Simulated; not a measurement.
C$_{2}$H$_{3}$Ge: several calculations on one system

## 1. Relaxation

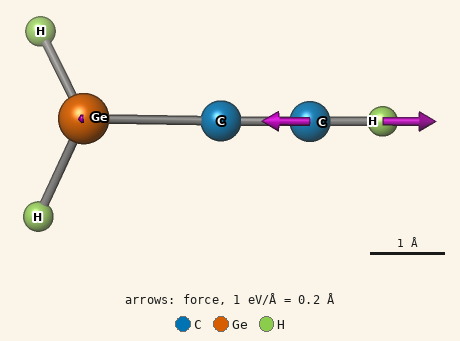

Starting geometry of C2H3Ge (multiplicity 2) with the computed forces as purple arrows. A ball-and-stick model, seen face on.

The run was meant to prepare an end point of a later path (inversion) calculation, from a guessed geometry; whether the relaxed structure still is that end point isn't judged here.

Method: UKS B3LYP/def2-SVP. (collinear spin; force threshold 0.015 eV/Å; at most 40 steps)

### What follows when this structure is relaxed?

It isn't relaxed: the largest force vector, on an H atom, is 3.73 eV/Å. The final displacements follow the starting forces only in part (cosine between the two patterns 0.46). The energy falls by 3.27 kcal/mol in 4 accepted moves (5 points after the start). The largest force component goes from 3.3 to 0.01 eV/Å. The line search rejected the trial step at point 4 of the run, counted from 0. The largest move after the best rigid fit is that of an H atom, 0.093 Å. By element the largest moves are H 0.093 Å, C 0.065 Å, Ge 0.022 Å. Near-neighbour distances that change, for instance: C–H 1.000 → 1.075 Å, C–Ge 1.882 → 1.897 Å, C–C 1.217 → 1.221 Å. Among the angles between lasting bonds that change: C–C–Ge 177.7° → 174.2°, C–C–H 176.1° → 179.0°.

## 2. Relaxation

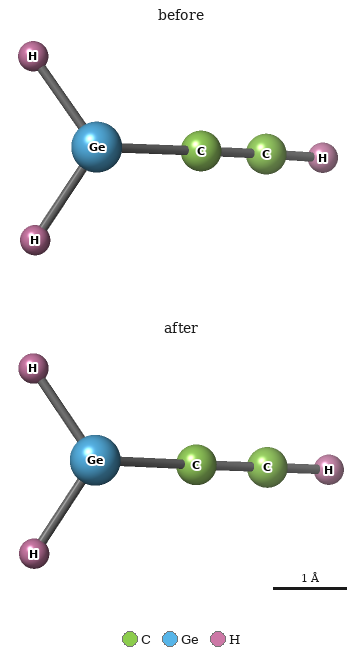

The structure of C₂H₃Ge (multiplicity 2) before (top) and after (bottom) a relaxation, at one scale.

The picture is a ball-and-stick view, seen at a tilt.

The run was meant to prepare an end point of a later path (inversion) calculation, from a guessed geometry; whether the relaxed structure still is that end point isn't judged here.

All numbers below come from UKS B3LYP/def2-SVP. Set-up: collinear spin; force threshold 0.015 eV/Å; at most 40 steps.

Q: What changed between the two?

A: The energy falls by 0.152 eV in 6 geometry steps. Largest force component: 3.3 eV/Å at the start, 0.0057 eV/Å at the end. The largest move after the best rigid fit is that of a C atom, 0.095 Å. By element the largest moves are C 0.095 Å, H 0.085 Å, Ge 0.021 Å. Among the contacts that change: C–H 1.000 → 1.075 Å, C–Ge 1.882 → 1.897 Å, C–C 1.217 → 1.221 Å. Bond angles that change, for instance: C–C–Ge 177.7° → 174.2°, C–C–H 176.1° → 178.9°.

## 3. Path

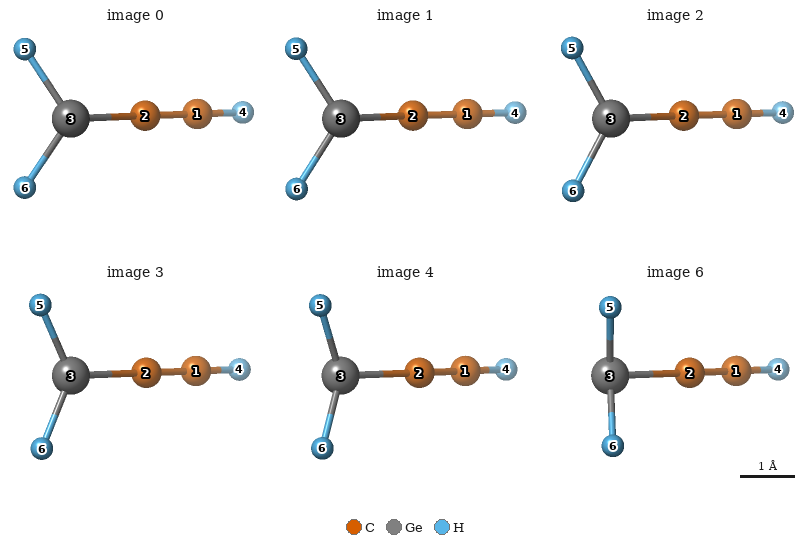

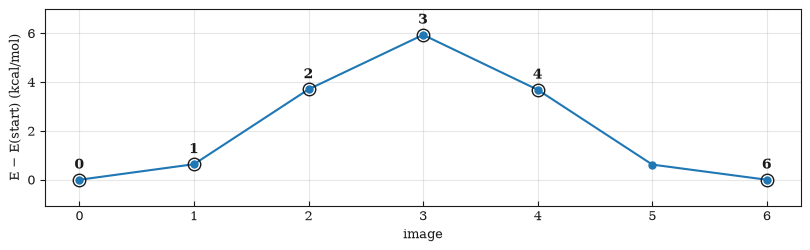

A nudged-elastic-band calculation for C₂H₃Ge (multiplicity 2). Images are numbered from 0 (start) to 6 (end). A ball-and-stick model, seen at a tilt.

Theory: UKS B3LYP/def2-SVP.

Input
```yaml
crystal:
  periodic: [false, false, false]
  atoms:
    - { symbol: C, position_ang: [-0.616816, -1.671732, -0.138111] }
    - { symbol: C, position_ang: [-0.117517, -0.562524, -0.028284] }
    - { symbol: Ge, position_ang: [0.821679, 1.07095, 0.18769] }
    - { symbol: H, position_ang: [-1.072842, -2.640343, -0.239331] }
    - { symbol: H, position_ang: [0.848517, 1.840957, -1.152538] }
    - { symbol: H, position_ang: [0.179179, 1.898692, 1.324273] }
magnetization:
  spin_polarized: true
  initial_magnetization: 1
basis:
  gaussian: { orbitals: def2-SVP }
hamiltonian:
  xc: b3lyp
neb:
  order_check: false
  images: 5
  f_tol: 0.03
  max_iterations: 60
  final_atoms:
    - { symbol: C, position_ang: [-0.61418778, -1.67291264, -0.13757288] }
    - { symbol: C, position_ang: [-0.26072608, -0.50600479, -0.06862883] }
    - { symbol: Ge, position_ang: [0.1078983, 1.353564, -0.01188839] }
    - { symbol: H, position_ang: [-0.90614517, -2.70623577, -0.19222915] }
    - { symbol: H, position_ang: [1.19238631, 1.70524894, -1.05626577] }
    - { symbol: H, position_ang: [0.52297441, 1.76234027, 1.42028403] }
  initial_path:
    images:
      - { positions_ang: [[-0.616816, -1.671732, -0.138111], [-0.117517, -0.562524, -0.028284], [0.821679, 1.07095, 0.18769], [-1.072842, -2.640343, -0.239331], [0.848517, 1.840957, -1.152538], [0.179179, 1.898692, 1.324273]] }
      - { positions_ang: [[-0.61088921, -1.67771918, -0.13446991], [-0.14817426, -0.55489152, -0.03425521], [0.70196515, 1.11847375, 0.15497699], [-1.03950656, -2.63064799, -0.23548214], [0.91480189, 1.80711851, -1.18312312], [0.22400299, 1.87366642, 1.38605239]] }
      - { positions_ang: [[-0.60496243, -1.68370636, -0.13082882], [-0.17883151, -0.54725903, -0.04022642], [0.5822513, 1.1659975, 0.12226399], [-1.00617113, -2.62095297, -0.23163329], [0.98108678, 1.77328002, -1.21370824], [0.26882699, 1.84864085, 1.44783179]] }
      - { positions_ang: [[-0.59903564, -1.68969354, -0.12718774], [-0.20948877, -0.53962655, -0.04619763], [0.46253745, 1.21352124, 0.08955098], [-0.97283569, -2.61125796, -0.22778443], [1.04737167, 1.73944154, -1.24429336], [0.31365098, 1.82361527, 1.50961118]] }
      - { positions_ang: [[-0.60408635, -1.68409991, -0.13064945], [-0.22656787, -0.52841929, -0.0536747], [0.3443244, 1.26020216, 0.05573786], [-0.95060552, -2.64291723, -0.21593267], [1.09570989, 1.728044, -1.1816175], [0.38342546, 1.80319027, 1.47983547]] }
      - { positions_ang: [[-0.60913706, -1.67850628, -0.13411117], [-0.24364697, -0.51721204, -0.06115176], [0.22611135, 1.30688308, 0.02192473], [-0.92837534, -2.6745765, -0.20408091], [1.1440481, 1.71664647, -1.11894163], [0.45319994, 1.78276527, 1.45005975]] }
      - { positions_ang: [[-0.61418778, -1.67291264, -0.13757288], [-0.26072608, -0.50600479, -0.06862883], [0.1078983, 1.353564, -0.01188839], [-0.90614517, -2.70623577, -0.19222915], [1.19238631, 1.70524894, -1.05626577], [0.52297441, 1.76234027, 1.42028403]] }
```

Command:
```bash
dft run input.yaml --threads 2 --pin off --max-ram 3072MiB --backend cpu --events-out ev --progress --plain --runs-dir out
```

> What happens along the path, and what is the barrier?

The motion is an umbrella inversion at Ge3. No bond forms or breaks between the ends. Bond angles that change up to the highest image, for instance: H5–Ge3–H6 112.2° → 122.2°, C2–Ge3–H5 109.8° → 118.9°. The barrier is about 5.94 kcal/mol in both directions, with image 3 at the top; the ends have the same energy. The band converged in 6 iterations, with a climbing image at the top. At the top, the vibrational analysis gives one imaginary mode (593i cm⁻¹), as a transition state must have.

Wall times: B3LYP/def2-SVP relaxation (2 runs, 6 atoms), 14 to 16 s each; B3LYP/def2-SVP vibrational analysis, 44 s; B3LYP/def2-SVP path search (6 atoms), 70 s. They ran on 2 threads of Arm Neoverse V1. This isn't a like-for-like benchmark. The hosts were shared with other jobs. The program was a development build.
